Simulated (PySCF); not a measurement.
**Run report: CH9OPSi2, NMR shielding calculation**

System: CH9OPSi2.
Method: GIAO PBE0/aug-cc-pVDZ NMR shielding, non-relativistic, gas phase (PySCF 2.14.0).

The geometry comes from this level: GFN2-xTB. It belongs to a series of runs on one base structure; here: PBE0/aug-cc-pVDZ; damp 0.3; aux def2-qzvpp-jkfit. Figures and captions count atoms from 1; the log counts them from 0 in places.

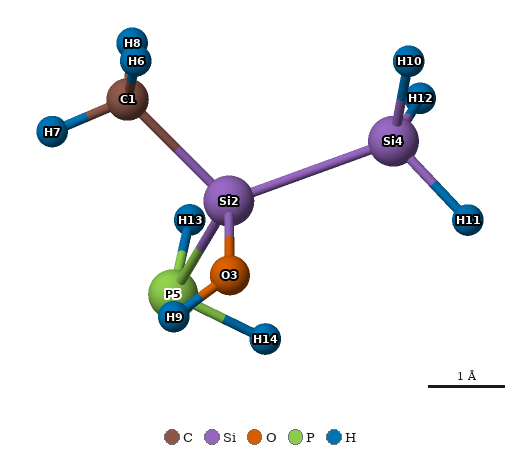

*The structure (ball-and-stick view, seen at a tilt; atoms are numbered from 1 in the order of the input).*

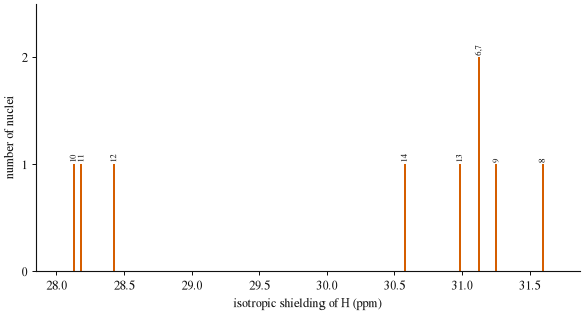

*Isotropic shieldings of the hydrogen nuclei in this fixed geometry, labelled by atom number; shielding grows to the right, so chemical shift grows to the left.*

The least shielded is H10 (28.1 ppm), the most shielded H8 (31.6 ppm).

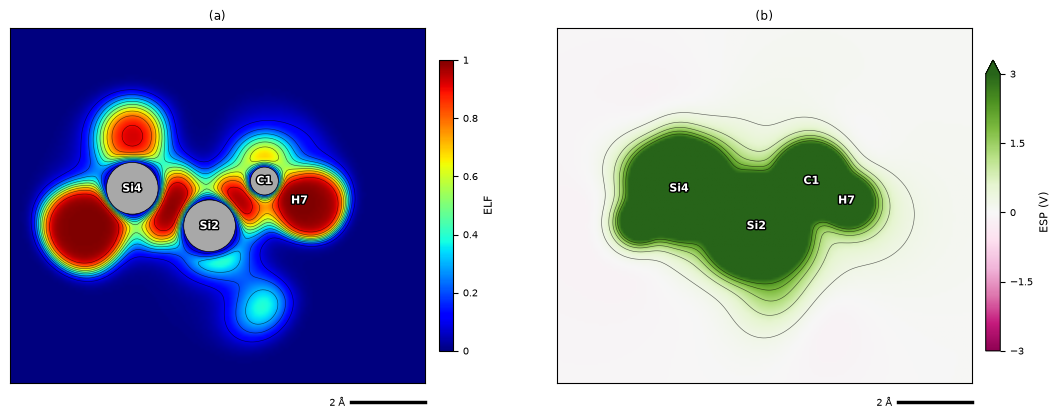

*(a) electron localisation function; (b) molecular electrostatic potential on the plane of atoms Si2, C1 and H7. Grey discs, where drawn, cover atomic cores.*

The section cuts through C, Si and H sites. C–Si (1.92 Å): the ELF peaks at about 0.95 between the atoms (localised, shared-pair bonding). Si–Si (2.32 Å): the ELF peaks at about 1 between the atoms (localised, shared-pair bonding). The potential has no marked negative region in this plane.

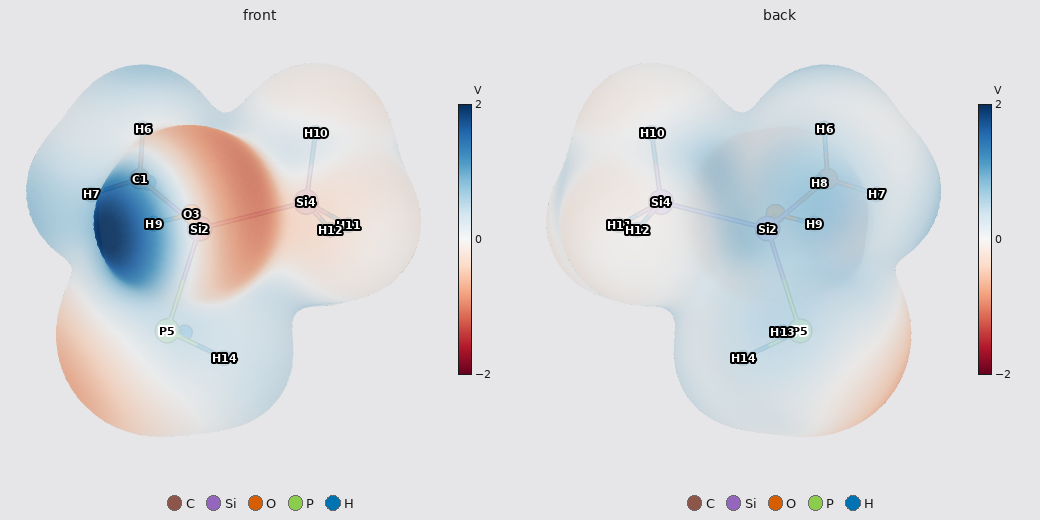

*The electrostatic potential painted on the density surface at 0.001 e/bohr³, seen at a tilt and from behind; the colour scale runs from red (negative) to blue (positive).*

Its dipole moment is 1.02 D.

The input that produced these results follows, with the program's output.

Input file
```
{"job": {"kind": "nmr", "xc": "PBE0", "basis": "aug-cc-pVDZ", "pop": false, "scf": {"damp": 0.3, "aux": "def2-qzvpp-jkfit"}}, "charge": 0, "multiplicity": 1}
C     -1.646247     0.044490    -0.948311
Si    -0.210394    -0.138868     0.305855
O     -0.751985     0.155568     1.824206
Si     1.476535     1.447615     0.099009
P      0.318004    -2.344283     0.211166
H     -2.150194     0.999066    -0.826197
H     -2.388394    -0.741344    -0.822836
H     -1.287648    -0.010046    -1.971788
H     -1.409676    -0.392082     2.247769
H      0.943743     2.783084    -0.185587
H      2.306870     1.556982     1.301282
H      2.387623     1.114385    -1.004094
H      0.854229    -2.279530    -1.059475
H      1.556856    -2.195511     0.806835
```

The first line tells a small driver script what to run in PySCF; the rest is the geometry in Å.

Launched with:
```bash
OMP_NUM_THREADS=1 python <driver script> task.json out
```

What the program printed
```
damping 0.30 in the first 6 cycles
final grid: 106544 points
cycle   1  E = -1038.5313932603  dE =  2.308e-01  |g| = 7.206e-01  |ddm| = 8.157e+00
cycle   2  E = -1038.5745869601  dE = -4.319e-02  |g| = 5.635e-01  |ddm| = 1.879e+00
cycle   3  E = -1038.5967874824  dE = -2.220e-02  |g| = 4.588e-01  |ddm| = 1.397e+00
cycle   4  E = -1038.6080485300  dE = -1.126e-02  |g| = 3.854e-01  |ddm| = 1.150e+00
cycle   5  E = -1038.6166983990  dE = -8.650e-03  |g| = 3.241e-01  |ddm| = 9.539e-01
cycle   6  E = -1038.5773633871  dE =  3.934e-02  |g| = 5.518e-01  |ddm| = 1.181e+00
cycle   7  E = -1038.4988758882  dE =  7.849e-02  |g| = 8.566e-01  |ddm| = 1.910e+00
cycle   8  E = -1038.6363552476  dE = -1.375e-01  |g| = 2.382e-02  |ddm| = 1.156e+00
cycle   9  E = -1038.6364438966  dE = -8.865e-05  |g| = 1.144e-02  |ddm| = 7.180e-02
cycle  10  E = -1038.6364814172  dE = -3.752e-05  |g| = 1.279e-03  |ddm| = 2.558e-02
cycle  11  E = -1038.6364818722  dE = -4.550e-07  |g| = 2.931e-04  |ddm| = 2.890e-03
cycle  12  E = -1038.6364818920  dE = -1.984e-08  |g| = 9.607e-05  |ddm| = 9.470e-04
cycle  13  E = -1038.6364818953  dE = -3.248e-09  |g| = 2.448e-05  |ddm| = 2.735e-04
cycle  14  E = -1038.6364818955  dE = -1.737e-10  |g| = 5.265e-06  |ddm| = 7.381e-05
converged SCF energy = -1038.6364818955

GIAO shielding tensors (ppm)
atom      isotropic    diamagn.    paramagn.     s11        s22        s33       span
  0 C      188.923     179.983       8.940    178.215    186.129    202.424     24.209
  1 Si     388.330     867.275    -478.945    359.898    362.210    442.883     82.985
  2 O      301.367     395.510     -94.143    270.276    306.629    327.197     56.921
  3 Si     516.031     894.921    -378.890    500.609    509.965    537.519     36.910
  4 P      638.219     966.841    -328.622    583.375    663.116    668.167     84.792
  5 H       31.120      29.446       1.673     27.149     28.639     37.571     10.423
  6 H       31.129      30.494       0.635     27.196     29.722     36.470      9.273
  7 H       31.596      27.127       4.468     28.252     29.012     37.523      9.270
  8 H       31.254      38.916      -7.662     23.337     26.613     43.813     20.477
  9 H       28.127      29.618      -1.491     24.665     26.109     33.607      8.943
 10 H       28.184      29.336      -1.152     25.082     26.029     33.441      8.360
 11 H       28.426      30.092      -1.666     25.191     26.569     33.517      8.326
 12 H       30.984      28.648       2.336     26.233     28.230     38.488     12.255
 13 H       30.575      29.490       1.085     25.651     28.131     37.943     12.292
```

Results in brief

```json
{"quantity": "outcome", "value": "converged"}
{"quantity": "total energy", "value": "−1038.636482 hartree"}
{"quantity": "HOMO", "value": "−7.20 eV"}
{"quantity": "LUMO", "value": "−0.43 eV"}
{"quantity": "dipole moment", "value": "1.02 D"}
{"quantity": "isotropic shielding, C", "value": "188.9 ppm"}
{"quantity": "isotropic shielding, Si", "value": "388.3 to 516.0 ppm"}
{"quantity": "isotropic shielding, O", "value": "301.4 ppm"}
{"quantity": "isotropic shielding, P", "value": "638.2 ppm"}
{"quantity": "isotropic shielding, H", "value": "28.1 to 31.6 ppm"}
{"quantity": "hardware", "value": "1 CPU thread, shared host"}
{"quantity": "wall time", "value": "26 s"}
{"quantity": "peak memory", "value": "0.76 GiB"}
```

Notes

Settings noted for this run: PBE0/aug-cc-pVDZ; damp 0.3; aux def2-qzvpp-jkfit.

Hardware: one thread of Intel Xeon 6975P-C. The machine was shared with other jobs.
